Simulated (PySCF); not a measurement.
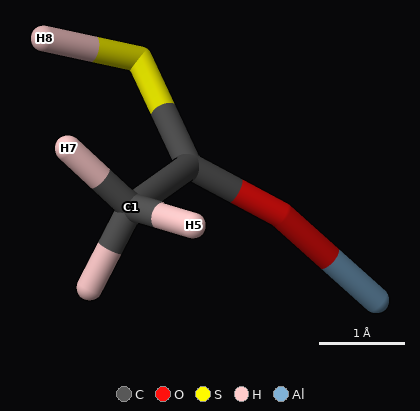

Fig. 1: The structure as given in the input (stick view, seen at a tilt; atoms are numbered from 1 in the order of the input). Sticks mark near contacts. Bond lengths as drawn: Al–O 1.71 Å, C–C 1.47 Å, C–H 1.09 to 1.10 Å, C–O 1.29 Å, C–S 1.70 Å and H–S 1.34 Å.

**C2H4AlOS (charge +1): geometry relaxation**

The run: geometry relaxation of C2H4AlOS, charge +1. Method and program: PBE0-D3(BJ)/def2-SVP geometry optimisation, gas phase (PySCF 2.14.0).

Input file
```
{"job": {"xc": "PBE0", "basis": "def2-SVP", "d3": "d3bj", "grid": 1, "kind": "geom"}, "charge": 1, "multiplicity": 1}
C     -0.690719    -0.484303    -0.012826
C      0.338595     0.559379     0.131543
O      0.001645     1.739502     0.527078
S      1.993971     0.286346    -0.123670
H     -1.580129    -0.066293    -0.488958
H     -1.005459    -0.813505     0.982971
H     -0.342997    -1.349457    -0.569872
H      1.922126    -1.023004    -0.413235
Al    -0.343668     3.122499     1.465894
```

The first line tells a small driver script what to run in PySCF; the rest is the geometry in Å.

Machine: 1 CPU thread, shared host.

Launched with:
```bash
OMP_NUM_THREADS=1 python <driver script> task.json out
```

Output
```
step   0  E = -793.49618992  max force = 0.067988
step   1  E = -793.50583795  max force = 0.014217
step   2  E = -793.50621300  max force = 0.003124
step   3  E = -793.50624107  max force = 0.002640
step   4  E = -793.50625344  max force = 0.001244
step   5  E = -793.50626993  max force = 0.000888
step   6  E = -793.50628753  max force = 0.000810
step   7  E = -793.50630690  max force = 0.001106
step   8  E = -793.50632974  max force = 0.001656
step   9  E = -793.50635348  max force = 0.001968
step  10  E = -793.50637193  max force = 0.001431
step  11  E = -793.50638299  max force = 0.000331
optimisation converged
```

Trajectory as extended XYZ (Å, eV, eV/Å), 11 of the 12 frames kept, from step=0 to step=11
```
9
Properties=species:S:1:pos:R:3:forces:R:3 step=0 energy=-21592.13113
C    -0.6907   -0.4843   -0.0128    0.0267   0.0811  -0.1226
C     0.3386    0.5594    0.1315   -0.2650   0.9896   0.5226
O     0.0016    1.7395    0.5271    0.9551  -3.4961  -1.9637
S     1.9940    0.2863   -0.1237    0.1562   0.4374   0.0842
H    -1.5801   -0.0663   -0.4890   -0.2138   0.1832  -0.1625
H    -1.0055   -0.8135    0.9830   -0.0332  -0.0510   0.3698
H    -0.3430   -1.3495   -0.5699    0.0889  -0.2813  -0.1736
H     1.9221   -1.0230   -0.4132   -0.1058  -0.2657  -0.1123
Al   -0.3437    3.1225    1.4659   -0.6090   2.4027   1.5581
9
Properties=species:S:1:pos:R:3:forces:R:3 step=1 energy=-21592.39367
C    -0.6849   -0.5003   -0.0276   -0.1104  -0.0892   0.1417
C     0.3464    0.5388    0.2037    0.1235  -0.7199  -0.5657
O     0.0341    1.6110    0.7472   -0.2186   0.7311   0.4477
S     1.9795    0.3474   -0.2569    0.1874  -0.1806  -0.0709
H    -1.5685   -0.0292   -0.4865    0.0265   0.0101  -0.0159
H    -1.0045   -0.8681    0.9644   -0.0110  -0.0337  -0.0497
H    -0.3473   -1.3455   -0.6359    0.0032   0.0026  -0.0011
H     1.8594   -0.9042   -0.7668    0.0365   0.1248   0.0340
Al   -0.3413    3.1332    1.7886   -0.0371   0.1548   0.0798
9
Properties=species:S:1:pos:R:3:forces:R:3 step=2 energy=-21592.40387
C    -0.6904   -0.5035   -0.0250   -0.0009   0.0414   0.0398
C     0.3458    0.5387    0.1938   -0.0241  -0.0440   0.0150
O     0.0330    1.6216    0.7516    0.0823  -0.1606  -0.0800
S     1.9876    0.3371   -0.2556   -0.0328   0.0766   0.0350
H    -1.5704   -0.0314   -0.4887   -0.0001   0.0050  -0.0147
H    -1.0135   -0.8721    0.9647    0.0120   0.0069  -0.0087
H    -0.3539   -1.3505   -0.6314    0.0118   0.0026  -0.0130
H     1.8744   -0.9050   -0.7762   -0.0310  -0.0102  -0.0062
Al   -0.3397    3.1481    1.7969   -0.0172   0.0823   0.0327
9
Properties=species:S:1:pos:R:3:forces:R:3 step=3 energy=-21592.40463
C    -0.6909   -0.5062   -0.0239   -0.0117   0.0333   0.0270
C     0.3447    0.5337    0.2010    0.0225   0.0536  -0.0294
O     0.0368    1.6192    0.7555    0.0027  -0.1358  -0.0096
S     1.9852    0.3376   -0.2496   -0.0160  -0.0027   0.0026
H    -1.5683   -0.0318   -0.4907    0.0006   0.0008  -0.0039
H    -1.0168   -0.8786    0.9629    0.0004   0.0001  -0.0005
H    -0.3507   -1.3498   -0.6332    0.0018   0.0022  -0.0011
H     1.8629   -0.8991   -0.7812    0.0131  -0.0102  -0.0031
Al   -0.3300    3.1582    1.7894   -0.0133   0.0587   0.0179
9
Properties=species:S:1:pos:R:3:forces:R:3 step=4 energy=-21592.40497
C    -0.6929   -0.5030   -0.0211    0.0157  -0.0488  -0.0331
C     0.3496    0.5285    0.2017   -0.0447   0.0639  -0.0225
O     0.0394    1.6115    0.7574    0.0330  -0.0065   0.0515
S     1.9889    0.3336   -0.2503   -0.0051  -0.0256  -0.0081
H    -1.5675   -0.0222   -0.4871    0.0079  -0.0009   0.0028
H    -1.0188   -0.8748    0.9655   -0.0009  -0.0021   0.0024
H    -0.3579   -1.3471   -0.6329   -0.0131  -0.0092   0.0039
H     1.8659   -0.9015   -0.7863    0.0126  -0.0035   0.0020
Al   -0.3339    3.1581    1.7834   -0.0054   0.0326   0.0011
9
Properties=species:S:1:pos:R:3:forces:R:3 step=6 energy=-21592.40590
C    -0.6976   -0.5025   -0.0219   -0.0017   0.0022  -0.0089
C     0.3474    0.5265    0.2065    0.0071   0.0137  -0.0119
O     0.0498    1.6072    0.7732   -0.0162  -0.0083   0.0416
S     1.9848    0.3229   -0.2508    0.0268  -0.0061  -0.0081
H    -1.5710   -0.0172   -0.4850   -0.0066   0.0011   0.0049
H    -1.0233   -0.8792    0.9630   -0.0071   0.0032   0.0027
H    -0.3669   -1.3448   -0.6387    0.0031   0.0054   0.0038
H     1.8614   -0.9107   -0.7908   -0.0110   0.0059   0.0027
Al   -0.3116    3.1808    1.7747    0.0056  -0.0170  -0.0268
9
Properties=species:S:1:pos:R:3:forces:R:3 step=7 energy=-21592.40643
C    -0.7024   -0.4993   -0.0215   -0.0025   0.0197   0.0029
C     0.3503    0.5215    0.2133    0.0179  -0.0133  -0.0044
O     0.0631    1.5978    0.7925   -0.0288   0.0282   0.0478
S     1.9852    0.3077   -0.2510    0.0151   0.0024  -0.0035
H    -1.5730   -0.0049   -0.4801   -0.0083   0.0030   0.0029
H    -1.0299   -0.8803    0.9612   -0.0052   0.0056   0.0005
H    -0.3787   -1.3397   -0.6443    0.0069   0.0066   0.0007
H     1.8486   -0.9199   -0.8011   -0.0095   0.0047  -0.0013
Al   -0.2903    3.2000    1.7612    0.0145  -0.0569  -0.0456
9
Properties=species:S:1:pos:R:3:forces:R:3 step=8 energy=-21592.40705
C    -0.7094   -0.4932   -0.0203   -0.0014   0.0280   0.0185
C     0.3557    0.5127    0.2253    0.0192  -0.0384  -0.0276
O     0.0822    1.5830    0.8208   -0.0253   0.0655   0.0588
S     1.9866    0.2852   -0.2505   -0.0043   0.0176   0.0095
H    -1.5749    0.0161   -0.4722   -0.0046   0.0046  -0.0008
H    -1.0411   -0.8798    0.9588   -0.0026   0.0034  -0.0019
H    -0.3963   -1.3309   -0.6520    0.0072   0.0051  -0.0015
H     1.8301   -0.9305   -0.8205   -0.0086  -0.0006  -0.0023
Al   -0.2602    3.2204    1.7407    0.0205  -0.0851  -0.0527
9
Properties=species:S:1:pos:R:3:forces:R:3 step=9 energy=-21592.40769
C    -0.7190   -0.4835   -0.0190    0.0007   0.0247   0.0244
C     0.3629    0.5011    0.2391    0.0184  -0.0560  -0.0322
O     0.1072    1.5624    0.8571   -0.0179   0.1012   0.0556
S     1.9882    0.2575   -0.2504   -0.0286   0.0205   0.0160
H    -1.5772    0.0460   -0.4618    0.0014   0.0040  -0.0056
H    -1.0563   -0.8766    0.9557    0.0022   0.0009  -0.0044
H    -0.4203   -1.3177   -0.6619    0.0027   0.0007  -0.0050
H     1.8051   -0.9420   -0.8457    0.0001  -0.0059  -0.0056
Al   -0.2181    3.2359    1.7170    0.0209  -0.0902  -0.0431
9
Properties=species:S:1:pos:R:3:forces:R:3 step=10 energy=-21592.40820
C    -0.7250   -0.4767   -0.0184    0.0010   0.0123   0.0203
C     0.3670    0.4941    0.2464    0.0095  -0.0394  -0.0278
O     0.1214    1.5508    0.8770   -0.0017   0.0736   0.0327
S     1.9883    0.2428   -0.2509   -0.0328   0.0171   0.0158
H    -1.5781    0.0652   -0.4564    0.0052   0.0025  -0.0070
H    -1.0661   -0.8729    0.9537    0.0035  -0.0015  -0.0047
H    -0.4350   -1.3090   -0.6677   -0.0018  -0.0017  -0.0049
H     1.7916   -0.9464   -0.8622    0.0033  -0.0075  -0.0045
Al   -0.1913    3.2352    1.7086    0.0137  -0.0556  -0.0199
9
Properties=species:S:1:pos:R:3:forces:R:3 step=11 energy=-21592.40850
C    -0.7281   -0.4729   -0.0190   -0.0007  -0.0030   0.0044
C     0.3677    0.4920    0.2465    0.0007  -0.0038  -0.0014
O     0.1263    1.5479    0.8818    0.0094   0.0065  -0.0026
S     1.9870    0.2401   -0.2528   -0.0170   0.0028   0.0033
H    -1.5787    0.0737   -0.4561    0.0043   0.0013  -0.0049
H    -1.0706   -0.8694    0.9524    0.0018  -0.0010  -0.0025
H    -0.4418   -1.3052   -0.6701   -0.0044  -0.0017  -0.0031
H     1.7880   -0.9465   -0.8691    0.0039  -0.0037  -0.0023
Al   -0.1769    3.2233    1.7167    0.0021   0.0026   0.0092
```

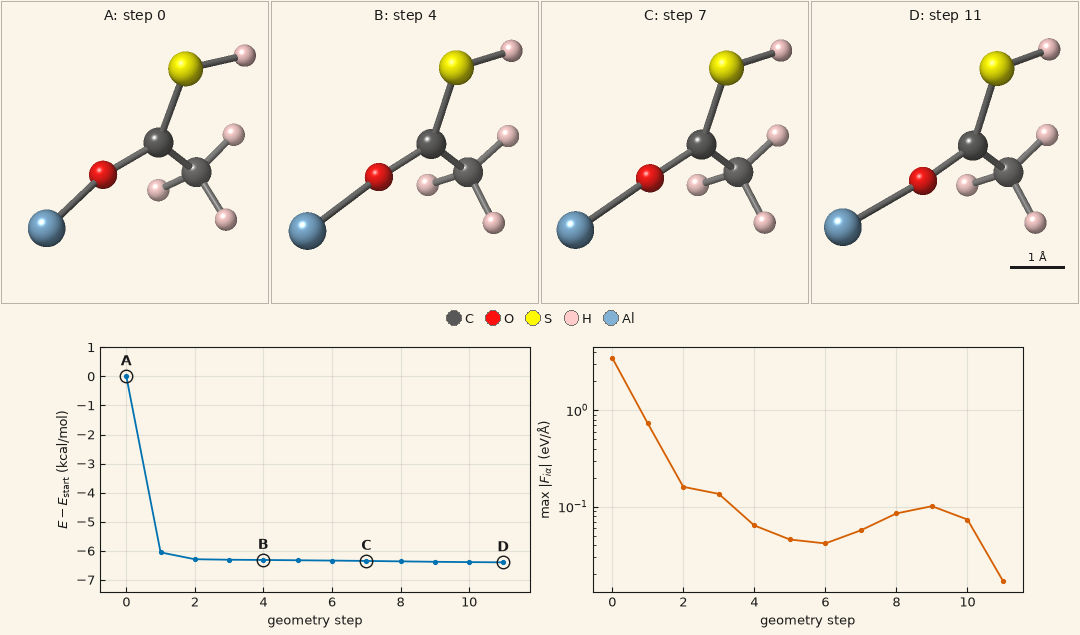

Fig. 2: Frames of the relaxation (ball-and-stick view, seen at an oblique angle) above the curves, on which the letters mark them (steps are counted from 0).

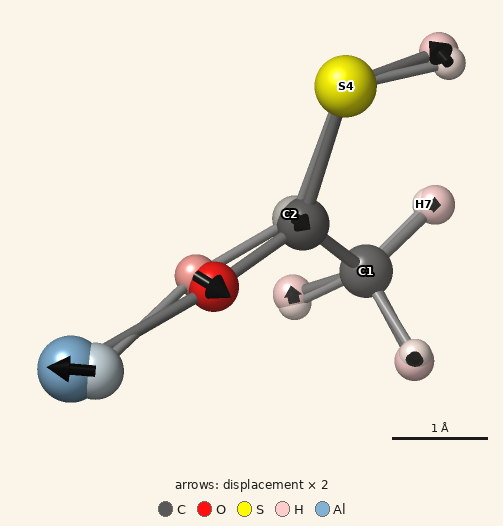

Fig. 3: Start (faint) and end (solid) with the displacements as black arrows, magnified 2 times (ball-and-stick view, seen at an oblique angle). The two geometries are laid on each other by the best rigid fit. After 11 geometry steps the energy has fallen by 6.40 kcal/mol. Largest force component: 3.5 eV/Å at the start, 0.017 eV/Å at the end. The atom that moves furthest after the best rigid fit is Al9 (0.26 Å). By element the largest moves are Al 0.26 Å, O 0.25 Å, H 0.20 Å, C 0.12 Å, S 0.03 Å. Distances before and after: O3–Al9 1.707 → 1.896 Å, C2–O3 1.289 → 1.256 Å, C2–S4 1.697 → 1.713 Å, C1–C2 1.473 → 1.484 Å. Among the angles that change: C2–O3–Al9 164.4° → 175.1°. (Atoms are counted from 1 in the order of the input.)

Results in brief

| quantity | value |
| --- | --- |
| outcome | converged |
| total energy | −793.506383 hartree |
| point group | C1 |
| wall time | 61 s |
| peak memory | 0.43 GiB |

Hardware used: one thread of Arm Neoverse N1. The machine was shared with other jobs.
